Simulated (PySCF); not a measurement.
```xyz
29

Ti    0.0934    0.0017   -1.6547
C    -1.5279   -2.2424    0.3685
C    -0.6955   -1.0092    0.3058
C     0.7275   -0.9534    0.3595
C     1.6450   -2.1299    0.3568
C     1.1146    0.4198    0.4092
C     2.5009    0.9399    0.5748
C    -0.0667    1.2104    0.3434
C    -0.1242    2.6985    0.4044
C    -1.1852    0.3268    0.2629
C    -2.6193    0.7259    0.1738
H    -1.7750   -2.4690    1.4192
H    -1.0025   -3.1087   -0.0533
H    -2.4683   -2.1259   -0.1857
H     2.6306   -1.8642   -0.0473
H     1.2426   -2.9443   -0.2622
H     1.7874   -2.5212    1.3777
H     2.6261    1.9183    0.0919
H     2.7316    1.0593    1.6465
H     3.2429    0.2594    0.1379
H     0.7630    3.1569   -0.0531
H    -0.1737    3.0335    1.4540
H    -1.0051    3.0876   -0.1217
H    -2.7312    1.7003   -0.3192
H    -3.0677    0.7947    1.1788
H    -3.2021   -0.0057   -0.4030
Cl    2.1553   -0.0055   -2.4651
Cl   -0.8772    1.7396   -2.6289
Cl   -0.8587   -1.7353   -2.6405
```

Geometry: PBE0-D3(BJ)/def2-SVP.

All numbers below come from wB97X-D/def2-SVPD, SCF density, gas phase in PySCF.

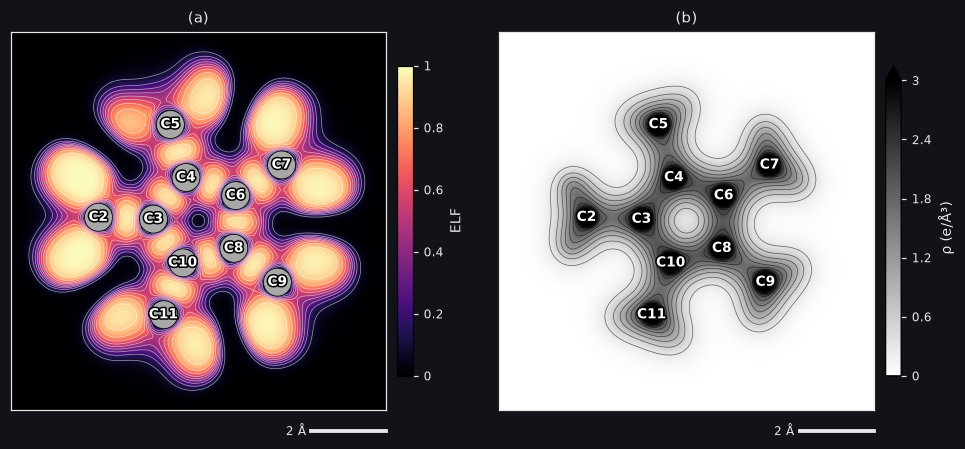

C₁₀H₁₅Cl₃Ti (TiCp*Cl3). (a) ELF; (b) electron density on the plane of atoms C6, C8 and C10. Grey discs cover the atomic cores in the ELF map.

Describe what can be read from this map.

Answer. The section cuts through C sites. C–C (1.42 Å): ρ at the midpoint is about 2 e/Å³; the ELF peaks at about 0.95 between the atoms (a covalent bond). C–C (1.49 Å): ρ at the midpoint is about 1.7 e/Å³; the ELF peaks at about 0.95 between the atoms: a shared electron pair.

Timing: the TDDFT wB97X-D/def2-SVPD run behind this (29 atoms in its input) took 4.1 min of wall time on 2 threads of Intel Xeon 6975P-C, with a peak memory of 4.1 GiB. The host was shared with other jobs, which can slow a run.
